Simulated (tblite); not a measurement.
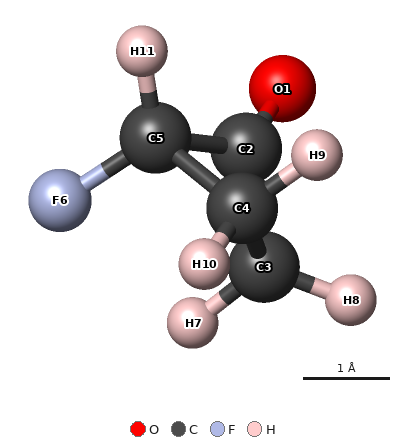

Figure 1. The structure as given in the input (ball-and-stick view, seen at an oblique angle; atoms are numbered from 1 in the order of the input).

Geometry relaxation of C4H5FO (part 1 of 2)

System: C4H5FO.
Method: GFN2-xTB geometry optimisation, gas phase (tblite 0.8.0).

It belongs to a series of runs on one base structure; here: constitutional isomer.

Log:
```
step      E/eV     max force
  0    -540.06663    2.404
  1    -540.26494    2.720
  2    -540.42018    1.330
  3    -540.52947    0.731
  4    -540.56313    0.612
  5    -540.60213    0.567
  6    -540.62173    0.323
  7    -540.63239    0.271
  8    -540.64023    0.282
  9    -540.65132    0.322
 10    -540.66455    0.356
 11    -540.68042    0.381
 12    -540.69597    0.328
 13    -540.70924    0.329
 14    -540.71944    0.324
 15    -540.72626    0.239
 16    -540.73109    0.175
 17    -540.73635    0.217
 18    -540.74374    0.265
 19    -540.75333    0.347
 20    -540.76471    0.417
 21    -540.77710    0.412
 22    -540.79032    0.388
 23    -540.80479    0.386
 24    -540.81714    0.352
 25    -540.82054    0.787
 26    -540.82557    0.410
 27    -540.83237    0.222
 28    -540.83699    0.207
 29    -540.84179    0.505
 30    -540.84504    0.263
 31    -540.84886    0.195
 32    -540.85281    0.188
 33    -540.85504    0.108
 34    -540.85409    0.598
 35    -540.85973    0.150
 36    -540.86123    0.103
 37    -540.86322    0.166
 38    -540.86392    0.117
 39    -540.86478    0.071
 40    -540.86679    0.080
 41    -540.86897    0.115
 42    -540.87031    0.176
 43    -540.87120    0.097
 44    -540.87166    0.100
 45    -540.87193    0.045
 46    -540.87218    0.036
 47    -540.87229    0.024
 48    -540.87232    0.013
 49    -540.87235    0.013
 50    -540.87237    0.013
 51    -540.87238    0.014
 52    -540.87240    0.009
```

Trajectory as extended XYZ (Å, eV, eV/Å), 42 of the 53 frames kept, from step=0 to step=52:
```
11
Properties=species:S:1:pos:R:3:forces:R:3 step=0 energy=-540.06663
O    -0.0368    2.2879   -0.3925   -0.0200  -1.6700  -0.0230
C    -0.0282    1.1165   -0.0873    0.0100   1.7950   1.5990
C    -1.0012    0.0291    0.2621   -1.9710   0.6970  -0.9390
C    -0.0149   -0.8685   -0.4827    0.0020  -0.7620   1.1670
C     1.0279    0.0529    0.1617    1.1170   0.3460  -1.8490
F     1.1617   -0.1788    1.5051    0.6920  -0.0760  -0.4600
H    -1.0043   -0.0997    1.3672   -0.3480  -0.1070  -0.9730
H    -1.9728    0.1253   -0.2215   -0.3850  -0.0670   0.5880
H    -0.0782   -0.6930   -1.5731    0.1400  -0.5330   0.6770
H     0.0096   -1.9203   -0.1416    0.0420   0.4380  -0.6040
H     1.9427    0.1512   -0.4235    0.7220  -0.0610   0.8170
11
Properties=species:S:1:pos:R:3:forces:R:3 step=1 energy=-540.26494
O    -0.0371    2.2641   -0.3928   -0.0280   1.6730  -0.7410
C    -0.0281    1.1422   -0.0644   -0.1040  -2.0480   1.7870
C    -1.0294    0.0391    0.2487    0.0540   0.4330  -0.1710
C    -0.0149   -0.8794   -0.4660   -0.1920   0.5030   0.3850
C     1.0438    0.0579    0.1353   -0.2090   0.1550  -0.4650
F     1.1716   -0.1799    1.4985    0.6970   0.0140  -0.7580
H    -1.0093   -0.1012    1.3533   -0.4640  -0.0750  -0.9250
H    -1.9783    0.1244   -0.2131   -1.1330   0.0460   0.0760
H    -0.0762   -0.7007   -1.5634    0.1190  -0.5870   0.7760
H     0.0102   -1.9141   -0.1502    0.0530  -0.1170  -0.2520
H     1.9530    0.1503   -0.4118    1.2060   0.0020   0.2890
11
Properties=species:S:1:pos:R:3:forces:R:3 step=3 energy=-540.52947
O    -0.0383    2.2592   -0.4065   -0.0300   0.0700   0.1970
C    -0.0320    1.1423    0.0072    0.0040   0.2290  -0.6130
C    -1.0511    0.0617    0.2324   -0.1170  -0.0560  -0.1180
C    -0.0240   -0.8673   -0.4394   -0.1390   0.1100  -0.2410
C     1.0495    0.0668    0.0991    0.2620   0.1090   0.5770
F     1.2135   -0.1816    1.4589    0.6360  -0.1450  -0.3290
H    -1.0364   -0.1073    1.3030   -0.5240  -0.2400   0.1270
H    -2.0342    0.1271   -0.2028   -0.3030   0.1820   0.1000
H    -0.0696   -0.7338   -1.5215   -0.0200  -0.3090   0.0220
H     0.0130   -1.9152   -0.1672    0.0070  -0.0090   0.1260
H     2.0149    0.1507   -0.3890    0.2230   0.0600   0.1530
11
Properties=species:S:1:pos:R:3:forces:R:3 step=4 energy=-540.56313
O    -0.0390    2.2599   -0.4051   -0.0290   0.3280   0.0930
C    -0.0325    1.1461    0.0072    0.0020  -0.0970  -0.4630
C    -1.0561    0.0641    0.2280   -0.1610  -0.0100  -0.1050
C    -0.0279   -0.8632   -0.4398    0.0420  -0.0720   0.0220
C     1.0547    0.0700    0.1039    0.1830   0.1060   0.1540
F     1.2312   -0.1844    1.4469    0.5800  -0.1950   0.0260
H    -1.0499   -0.1125    1.2975   -0.4680  -0.2110   0.1410
H    -2.0483    0.1308   -0.1996   -0.1030   0.1750   0.0980
H    -0.0689   -0.7444   -1.5146   -0.0280  -0.2110  -0.2520
H     0.0136   -1.9157   -0.1676   -0.0190   0.1190   0.1440
H     2.0285    0.1518   -0.3829    0.0000   0.0680   0.1420
11
Properties=species:S:1:pos:R:3:forces:R:3 step=5 energy=-540.60213
O    -0.0406    2.2667   -0.4014   -0.0200   0.3350   0.0160
C    -0.0334    1.1497   -0.0010   -0.0200  -0.2380  -0.1150
C    -1.0647    0.0675    0.2209   -0.1540   0.0380  -0.0320
C    -0.0308   -0.8593   -0.4375    0.1950  -0.1580   0.0850
C     1.0632    0.0762    0.1102    0.0430   0.0300  -0.3220
F     1.2675   -0.1926    1.4337    0.4030  -0.1830   0.3540
H    -1.0779   -0.1236    1.2918   -0.3340  -0.1110   0.0400
H    -2.0700    0.1395   -0.1937    0.1680   0.1410   0.0540
H    -0.0686   -0.7629   -1.5121   -0.0120  -0.1080  -0.3320
H     0.0139   -1.9134   -0.1648   -0.0360   0.1620   0.2010
H     2.0468    0.1550   -0.3720   -0.2320   0.0930   0.0520
11
Properties=species:S:1:pos:R:3:forces:R:3 step=6 energy=-540.62173
O    -0.0418    2.2738   -0.3978   -0.0140   0.1230   0.0210
C    -0.0344    1.1508   -0.0094   -0.0310  -0.1370   0.1370
C    -1.0708    0.0695    0.2171   -0.0390   0.0350  -0.0110
C    -0.0297   -0.8583   -0.4367    0.1580  -0.1260   0.0410
C     1.0679    0.0798    0.1101   -0.0320  -0.0530  -0.2870
F     1.2964   -0.2007    1.4312    0.2050  -0.0970   0.2300
H    -1.1008   -0.1321    1.2888   -0.2160  -0.0360  -0.0460
H    -2.0806    0.1475   -0.1897    0.2500   0.1140  -0.0180
H    -0.0685   -0.7762   -1.5154    0.0090  -0.0660  -0.2300
H     0.0134   -1.9101   -0.1591   -0.0280   0.1310   0.2250
H     2.0542    0.1587   -0.3651   -0.2630   0.1120  -0.0610
11
Properties=species:S:1:pos:R:3:forces:R:3 step=8 energy=-540.64023
O    -0.0436    2.2800   -0.3909   -0.0060  -0.1690   0.0790
C    -0.0364    1.1505   -0.0115    0.0260   0.0410   0.2780
C    -1.0736    0.0710    0.2138    0.1090  -0.0250  -0.0030
C    -0.0242   -0.8602   -0.4385   -0.0480   0.0260  -0.0450
C     1.0698    0.0795    0.1058   -0.0530  -0.0430   0.0740
F     1.3301   -0.2110    1.4331   -0.0360   0.0140  -0.1650
H    -1.1315   -0.1413    1.2842   -0.0620   0.0050  -0.0950
H    -2.0789    0.1608   -0.1895    0.1250   0.0930  -0.1630
H    -0.0677   -0.7919   -1.5261    0.0410  -0.0690   0.0570
H     0.0120   -1.9030   -0.1412    0.0010   0.0100   0.1950
H     2.0494    0.1684   -0.3651   -0.0970   0.1160  -0.2130
11
Properties=species:S:1:pos:R:3:forces:R:3 step=9 energy=-540.65132
O    -0.0449    2.2795   -0.3846    0.0040  -0.2110   0.1220
C    -0.0368    1.1499   -0.0026    0.0710   0.0730   0.2070
C    -1.0723    0.0713    0.2115    0.0950  -0.0530   0.0150
C    -0.0215   -0.8618   -0.4405   -0.1410   0.0810  -0.0320
C     1.0692    0.0775    0.1034   -0.0090   0.0280   0.2300
F     1.3486   -0.2170    1.4309   -0.1170   0.0230  -0.2990
H    -1.1518   -0.1464    1.2786    0.0150  -0.0140  -0.0630
H    -2.0712    0.1719   -0.1947   -0.0030   0.0890  -0.2510
H    -0.0658   -0.8030   -1.5324    0.0500  -0.0800   0.2010
H     0.0111   -1.8975   -0.1232    0.0150  -0.0440   0.1380
H     2.0408    0.1783   -0.3725    0.0190   0.1070  -0.2690
11
Properties=species:S:1:pos:R:3:forces:R:3 step=10 energy=-540.66455
O    -0.0464    2.2763   -0.3748    0.0220  -0.1620   0.1630
C    -0.0358    1.1489    0.0140    0.0890   0.0570   0.0630
C    -1.0707    0.0714    0.2086    0.0100  -0.0560   0.0350
C    -0.0201   -0.8634   -0.4419   -0.1700   0.0940   0.0360
C     1.0690    0.0762    0.1022    0.0580   0.0950   0.2760
F     1.3701   -0.2245    1.4237   -0.1500  -0.0020  -0.3230
H    -1.1771   -0.1533    1.2701    0.0790  -0.0500  -0.0030
H    -2.0612    0.1877   -0.2061   -0.1070   0.0830  -0.3230
H    -0.0625   -0.8187   -1.5368    0.0480  -0.0830   0.3050
H     0.0100   -1.8907   -0.0983    0.0240  -0.0670   0.0580
H     2.0300    0.1929   -0.3867    0.0960   0.0910  -0.2870
11
Properties=species:S:1:pos:R:3:forces:R:3 step=11 energy=-540.68042
O    -0.0478    2.2710   -0.3596    0.0470  -0.0250   0.1930
C    -0.0332    1.1470    0.0377    0.0550  -0.0010  -0.1170
C    -1.0705    0.0712    0.2051   -0.1180  -0.0230   0.0440
C    -0.0204   -0.8648   -0.4410   -0.1150   0.0640   0.1450
C     1.0705    0.0765    0.1023    0.1140   0.1260   0.1690
F     1.3962   -0.2349    1.4098   -0.1190  -0.0520  -0.2200
H    -1.2088   -0.1635    1.2584    0.1140  -0.0880   0.0630
H    -2.0503    0.2098   -0.2265   -0.1390   0.0660  -0.3490
H    -0.0573   -0.8408   -1.5369    0.0290  -0.0740   0.3530
H     0.0091   -1.8823   -0.0654    0.0310  -0.0560  -0.0370
H     2.0179    0.2134   -0.4098    0.1000   0.0620  -0.2450
11
Properties=species:S:1:pos:R:3:forces:R:3 step=13 energy=-540.70924
O    -0.0477    2.2634   -0.3176    0.0730   0.2650   0.1810
C    -0.0278    1.1414    0.0810   -0.0980  -0.0790  -0.2640
C    -1.0806    0.0730    0.1986   -0.1870   0.0670  -0.0060
C    -0.0235   -0.8658   -0.4264    0.0690  -0.0430   0.2370
C     1.0796    0.0833    0.1016    0.0280   0.0320  -0.2020
F     1.4505   -0.2614    1.3733    0.0680  -0.0900   0.0920
H    -1.2716   -0.1903    1.2355    0.0650  -0.0540   0.0670
H    -2.0350    0.2589   -0.2862    0.0440  -0.0320  -0.1900
H    -0.0454   -0.8924   -1.5177   -0.0360  -0.0240   0.2300
H     0.0091   -1.8664   -0.0011    0.0400  -0.0170  -0.1200
H     1.9978    0.2590   -0.4668   -0.0660  -0.0260  -0.0260
11
Properties=species:S:1:pos:R:3:forces:R:3 step=14 energy=-540.71944
O    -0.0456    2.2655   -0.2969    0.0580   0.2750   0.1610
C    -0.0281    1.1392    0.0895   -0.1140  -0.0190  -0.1780
C    -1.0885    0.0750    0.1963   -0.0790   0.0600  -0.0470
C    -0.0242   -0.8660   -0.4153    0.0800  -0.0750   0.1650
C     1.0837    0.0870    0.0985   -0.0590  -0.0440  -0.2170
F     1.4713   -0.2731    1.3599    0.1160  -0.0280   0.1050
H    -1.2922   -0.2016    1.2287    0.0170   0.0220   0.0070
H    -2.0303    0.2760   -0.3138    0.1230  -0.0910  -0.0750
H    -0.0418   -0.9122   -1.5025   -0.0610  -0.0040   0.1010
H     0.0103   -1.8620    0.0186    0.0430  -0.0340  -0.0750
H     1.9908    0.2749   -0.4889   -0.1240  -0.0640   0.0540
11
Properties=species:S:1:pos:R:3:forces:R:3 step=15 energy=-540.72626
O    -0.0429    2.2715   -0.2816    0.0310   0.1860   0.1470
C    -0.0304    1.1388    0.0881   -0.0660   0.0750  -0.0450
C    -1.0937    0.0767    0.1949    0.0430   0.0260  -0.0700
C    -0.0239   -0.8668   -0.4062    0.0330  -0.0850   0.0600
C     1.0845    0.0883    0.0948   -0.1040  -0.0730  -0.1220
F     1.4824   -0.2793    1.3538    0.1090   0.0520   0.0390
H    -1.3005   -0.2069    1.2263   -0.0190   0.0950  -0.0510
H    -2.0261    0.2824   -0.3314    0.1170  -0.1240  -0.0110
H    -0.0413   -0.9221   -1.4904   -0.0700   0.0000  -0.0080
H     0.0121   -1.8615    0.0264    0.0420  -0.0680  -0.0090
H     1.9852    0.2815   -0.5004   -0.1160  -0.0840   0.0690
11
Properties=species:S:1:pos:R:3:forces:R:3 step=16 energy=-540.73109
O    -0.0405    2.2789   -0.2694    0.0070   0.0790   0.1420
C    -0.0329    1.1403    0.0841    0.0030   0.1250   0.0670
C    -1.0954    0.0777    0.1932    0.1050  -0.0050  -0.0670
C    -0.0234   -0.8688   -0.3999   -0.0250  -0.0790  -0.0310
C     1.0828    0.0877    0.0915   -0.0900  -0.0520  -0.0040
F     1.4886   -0.2813    1.3514    0.0750   0.1170  -0.0420
H    -1.3033   -0.2075    1.2252   -0.0370   0.1450  -0.0910
H    -2.0212    0.2827   -0.3424    0.0610  -0.1360   0.0080
H    -0.0428   -0.9264   -1.4830   -0.0670  -0.0100  -0.0620
H     0.0141   -1.8634    0.0295    0.0360  -0.0930   0.0370
H     1.9793    0.2828   -0.5060   -0.0680  -0.0910   0.0430
11
Properties=species:S:1:pos:R:3:forces:R:3 step=18 energy=-540.74374
O    -0.0344    2.3022   -0.2229   -0.0300  -0.1610   0.1690
C    -0.0369    1.1491    0.0862    0.1270   0.0740   0.1660
C    -1.0947    0.0801    0.1835    0.0840  -0.0420  -0.0400
C    -0.0238   -0.8803   -0.3857   -0.0890   0.0080  -0.1550
C     1.0750    0.0845    0.0830    0.0490   0.0540   0.2050
F     1.5166   -0.2810    1.3384   -0.0280   0.2030  -0.1680
H    -1.3226   -0.2015    1.2130   -0.0560   0.2050  -0.1040
H    -2.0019    0.2805   -0.3773   -0.0950  -0.1260   0.0030
H    -0.0495   -0.9454   -1.4684   -0.0390  -0.0580  -0.0780
H     0.0213   -1.8715    0.0500    0.0000  -0.0640   0.0640
H     1.9563    0.2859   -0.5259    0.0790  -0.0930  -0.0610
11
Properties=species:S:1:pos:R:3:forces:R:3 step=19 energy=-540.75333
O    -0.0304    2.3186   -0.1764   -0.0360  -0.2810   0.2010
C    -0.0372    1.1560    0.0992    0.1350  -0.0190   0.1110
C    -1.0943    0.0823    0.1727    0.0160  -0.0430  -0.0170
C    -0.0255   -0.8905   -0.3753   -0.0560   0.0810  -0.1550
C     1.0709    0.0837    0.0774    0.1370   0.0930   0.2280
F     1.5485   -0.2790    1.3208   -0.0750   0.2110  -0.1660
H    -1.3496   -0.1944    1.1962   -0.0610   0.2080  -0.0720
H    -1.9864    0.2812   -0.4107   -0.1460  -0.1050  -0.0010
H    -0.0548   -0.9694   -1.4578   -0.0110  -0.0860  -0.0490
H     0.0270   -1.8770    0.0762   -0.0370   0.0290   0.0330
H     1.9370    0.2913   -0.5482    0.1340  -0.0870  -0.1130
11
Properties=species:S:1:pos:R:3:forces:R:3 step=20 energy=-540.76471
O    -0.0262    2.3337   -0.1149   -0.0300  -0.3460   0.2310
C    -0.0354    1.1621    0.1209    0.0820  -0.1290  -0.0160
C    -1.0953    0.0852    0.1582   -0.0510  -0.0320   0.0040
C    -0.0276   -0.9015   -0.3636    0.0230   0.1390  -0.1000
C     1.0691    0.0845    0.0720    0.1830   0.0870   0.1400
F     1.5910   -0.2749    1.2952   -0.0880   0.1820  -0.0960
H    -1.3886   -0.1839    1.1722   -0.0620   0.1850  -0.0270
H    -1.9695    0.2833   -0.4534   -0.1310  -0.0740   0.0110
H    -0.0604   -1.0039   -1.4452    0.0250  -0.0980   0.0040
H     0.0330   -1.8808    0.1120   -0.0800   0.1610  -0.0260
H     1.9153    0.2990   -0.5794    0.1300  -0.0760  -0.1260
11
Properties=species:S:1:pos:R:3:forces:R:3 step=22 energy=-540.79032
O    -0.0190    2.3487    0.0323   -0.0090  -0.3080   0.2360
C    -0.0291    1.1620    0.1700   -0.0870  -0.1270  -0.2810
C    -1.1009    0.0909    0.1256   -0.0710  -0.0220   0.0090
C    -0.0285   -0.9173   -0.3405    0.1340   0.1090   0.0440
C     1.0747    0.0900    0.0604    0.0590  -0.0370  -0.2370
F     1.6814   -0.2557    1.2356   -0.0020   0.0550   0.1350
H    -1.4793   -0.1501    1.1161   -0.0400   0.0710   0.0460
H    -1.9394    0.2842   -0.5437    0.0370   0.0140   0.0710
H    -0.0700   -1.0859   -1.4162    0.1040  -0.0420   0.1040
H     0.0401   -1.8755    0.1874   -0.1310   0.3190  -0.0970
H     1.8754    0.3114   -0.6531    0.0050  -0.0330  -0.0300
11
Properties=species:S:1:pos:R:3:forces:R:3 step=23 energy=-540.80479
O    -0.0155    2.3483    0.1199   -0.0120  -0.3270   0.2050
C    -0.0266    1.1554    0.1895   -0.1210   0.0960  -0.3220
C    -1.1044    0.0927    0.1081   -0.0450  -0.0240   0.0050
C    -0.0263   -0.9219   -0.3287    0.0950   0.0260   0.0650
C     1.0798    0.0926    0.0502   -0.0350  -0.1020  -0.3400
F     1.7259   -0.2390    1.2060    0.0220   0.0080   0.1570
H    -1.5265   -0.1251    1.0868   -0.0010  -0.0040   0.0420
H    -1.9239    0.2807   -0.5894    0.1230   0.0630   0.0960
H    -0.0731   -1.1300   -1.3978    0.1390   0.0080   0.1090
H     0.0401   -1.8647    0.2229   -0.1200   0.2600  -0.0480
H     1.8559    0.3137   -0.6935   -0.0450  -0.0050   0.0310
11
Properties=species:S:1:pos:R:3:forces:R:3 step=24 energy=-540.81714
O    -0.0134    2.3406    0.1934   -0.0200  -0.1820   0.1520
C    -0.0259    1.1471    0.1986   -0.0930   0.2090  -0.2680
C    -1.1065    0.0927    0.0951   -0.0120  -0.0170  -0.0110
C    -0.0231   -0.9236   -0.3205    0.0000  -0.0570   0.0480
C     1.0837    0.0930    0.0377   -0.0910  -0.1070  -0.2900
F     1.7553   -0.2215    1.1857    0.0130  -0.0120   0.0890
H    -1.5596   -0.1014    1.0655    0.0340  -0.0780   0.0350
H    -1.9100    0.2760   -0.6219    0.1370   0.1000   0.0820
H    -0.0727   -1.1624   -1.3818    0.1480   0.0350   0.0520
H     0.0367   -1.8504    0.2477   -0.0810   0.0950   0.0580
H     1.8409    0.3125   -0.7254   -0.0350   0.0130   0.0520
11
Properties=species:S:1:pos:R:3:forces:R:3 step=25 energy=-540.82054
O    -0.0099    2.3398    0.2892   -0.0470  -0.7840   0.0470
C    -0.0263    1.1418    0.2120   -0.0150   0.7660  -0.1010
C    -1.1098    0.0935    0.0782   -0.0990   0.0420   0.0290
C    -0.0212   -0.9301   -0.3056   -0.0820  -0.1290  -0.0050
C     1.0854    0.0925    0.0203    0.0280  -0.0290  -0.1110
F     1.8035   -0.2100    1.1563   -0.1570   0.0650  -0.2360
H    -1.6099   -0.0833    1.0378    0.1570  -0.0690  -0.1890
H    -1.8848    0.2821   -0.6751    0.2240   0.0740   0.1990
H    -0.0701   -1.2091   -1.3588    0.1440   0.0510   0.0950
H     0.0347   -1.8359    0.2931   -0.0590   0.0510   0.0840
H     1.8140    0.3215   -0.7733   -0.0950  -0.0380   0.1880
11
Properties=species:S:1:pos:R:3:forces:R:3 step=27 energy=-540.83237
O    -0.0111    2.3266    0.3140   -0.0330  -0.0420   0.0510
C    -0.0274    1.1399    0.2055    0.0300   0.1540  -0.0400
C    -1.1095    0.0922    0.0764    0.0430   0.0360  -0.0250
C    -0.0217   -0.9316   -0.3043   -0.1020  -0.0580  -0.0090
C     1.0843    0.0900    0.0090   -0.0600   0.0440   0.0450
F     1.7966   -0.1988    1.1512   -0.0870   0.0400  -0.2000
H    -1.6073   -0.0754    1.0333    0.0780  -0.1090  -0.0740
H    -1.8732    0.2815   -0.6778    0.0410   0.0920   0.0630
H    -0.0622   -1.2119   -1.3529    0.0820  -0.0160  -0.0350
H     0.0285   -1.8273    0.3004   -0.0180  -0.1070   0.1560
H     1.8083    0.3175   -0.7808    0.0260  -0.0340   0.0670
11
Properties=species:S:1:pos:R:3:forces:R:3 step=28 energy=-540.83699
O    -0.0108    2.3281    0.3415   -0.0280  -0.1580   0.0350
C    -0.0268    1.1424    0.2131    0.0020   0.1210  -0.0390
C    -1.1104    0.0944    0.0708    0.0350   0.0350   0.0100
C    -0.0241   -0.9367   -0.2982   -0.0340  -0.0280  -0.0230
C     1.0830    0.0912    0.0043   -0.0460   0.0360   0.0210
F     1.8113   -0.1980    1.1354   -0.0820   0.0490  -0.1840
H    -1.6225   -0.0768    1.0215    0.0960  -0.0750  -0.1260
H    -1.8623    0.2897   -0.6949    0.0520   0.0750   0.0880
H    -0.0588   -1.2279   -1.3467    0.0610  -0.0190   0.0600
H     0.0283   -1.8266    0.3222   -0.0340   0.0180   0.0580
H     1.7985    0.3229   -0.7949   -0.0220  -0.0550   0.0990
```

The GFN2-xTB geometry optimisation behind this (11 atoms in its input) took 0.14 s (wall time) on one thread of Arm Neoverse V2, with a peak memory of 0.18 GiB. The host was shared, so the time is rough.
